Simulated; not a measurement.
System: CH$_{2}$AlInO.

Input

```
crystal:
  periodic: [false, false, false]
  atoms:
    - {symbol: C, position_ang: [0.387239, -0.157331, -0.837956]}
    - {symbol: Al, position_ang: [2.359685, -1.077193, 0.199421]}
    - {symbol: In, position_ang: [-1.262908, 0.788751, 0.514722]}
    - {symbol: O, position_ang: [0.820171, -0.264523, 0.582523]}
    - {symbol: H, position_ang: [1.014445, 0.515819, -1.446442]}
    - {symbol: H, position_ang: [0.178388, -1.129343, -1.315798]}
basis:
  gaussian: {orbitals: def2-TZVPD}
hamiltonian: {xc: {name: PBE0}}
output: {forces: true, orbitals: {seedname: orbitals}}
```

Launched as:

```sh
dft run input.yaml --threads 2 --pin off --max-ram 4350MiB --events-out events.jsonl --progress --plain --runs-dir runs
```

Geometry: r2SCAN-D4/def2-SVP; core potentials replace the inner electrons of In.

The calculation used an electronic-structure code, isolated molecule in a Gaussian basis; Kohn-Sham density functional theory, functional PBE0.

Q: Predict the electron density and electron localisation function between the atoms.

A: C–O (1.49 Å): ρ at the midpoint is about 1.7 e/Å³, with its minimum of 1.5 e/Å³ about 0.6 Å from C; the ELF peaks at about 0.85 between the atoms, as expected for a shared but strongly polarised pair.
Al–O (1.78 Å): ρ is about 0.76 e/Å³ halfway; the ELF peaks at about 0.90 in the valence shell of O, 0.6 Å from its nucleus, and is about 0.45 at the midpoint.
C–In (2.33 Å): ρ is about 0.44 e/Å³ halfway; the ELF peaks at about 0.85 in the valence shell of C, 0.7 Å from its nucleus, and drops to about 0.15 between the two atoms.
In–O (2.34 Å): ρ is about 0.34 e/Å³ halfway; the ELF is about 0.10 at the midpoint.

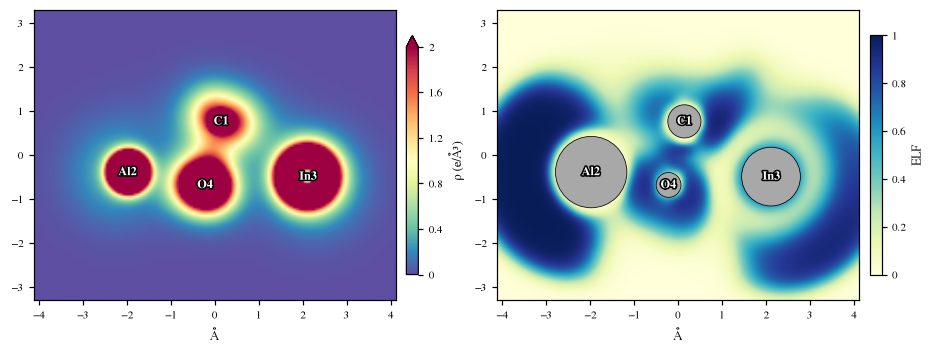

Computed electron density and electron localisation function on the plane of atoms C1, O4 and Al2, in this order. Grey discs cover the atomic cores in the ELF map. 

Time and hardware: the run behind this (6 atoms in its input) took 6 s of wall time on 2 threads of Arm Neoverse V2. The host was shared, so the time is rough. The program was a development build.
